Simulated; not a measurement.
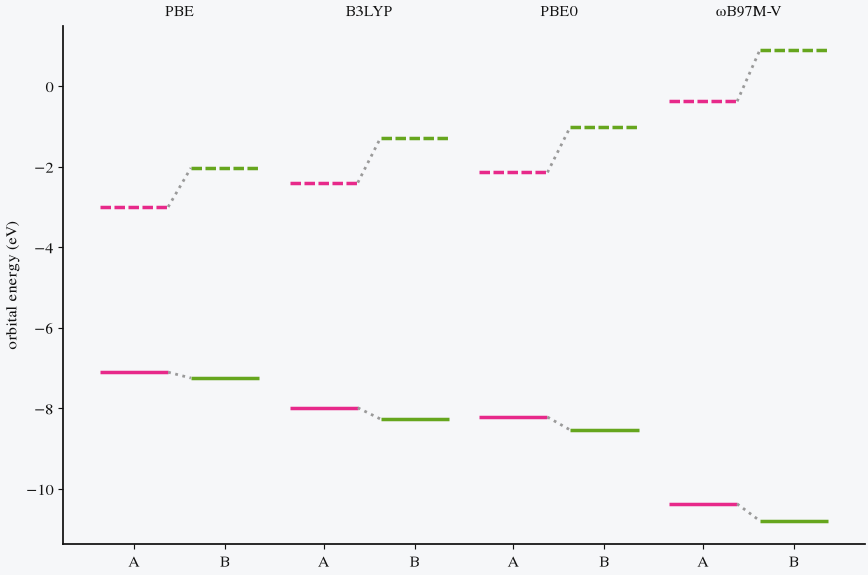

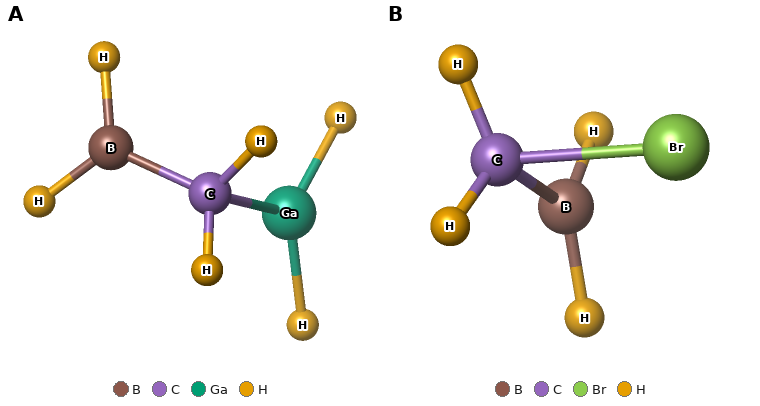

One change: A, CH₆BGa (SMILES B[CH2][GaH2]), becomes B, CH₄BBr (SMILES BCBr). GaH₂ on C is replaced by Br. HOMO (solid) and LUMO (dashed) computed in def2-TZVPP at PBE0-D4/def2-TZVP geometries, both minima by their frequencies, gas phase. Empty levels above zero depend strongly on the basis.

Question: What does the change do to HOMO and LUMO?

Answer: PBE: the HOMO falls by 0.15 eV, the LUMO rises by 0.97 eV, and the separation goes from 4.10 to 5.22 eV. B3LYP: the HOMO falls by 0.28 eV, the LUMO rises by 1.11 eV, and the separation goes from 5.59 to 6.98 eV. PBE0: the HOMO falls by 0.32 eV, the LUMO rises by 1.13 eV, and the separation goes from 6.07 to 7.52 eV. ωB97M-V: the HOMO falls by 0.42 eV, the LUMO rises by 1.28 eV, and the separation goes from 9.99 to 11.69 eV.

Question: Do the functionals agree on the effect?

Answer: They agree on the direction for both levels; the HOMO shift lies between −0.42 and −0.15 eV and the LUMO shift between 0.97 and 1.28 eV, while the separations themselves differ by up to 6.5 eV between functionals.
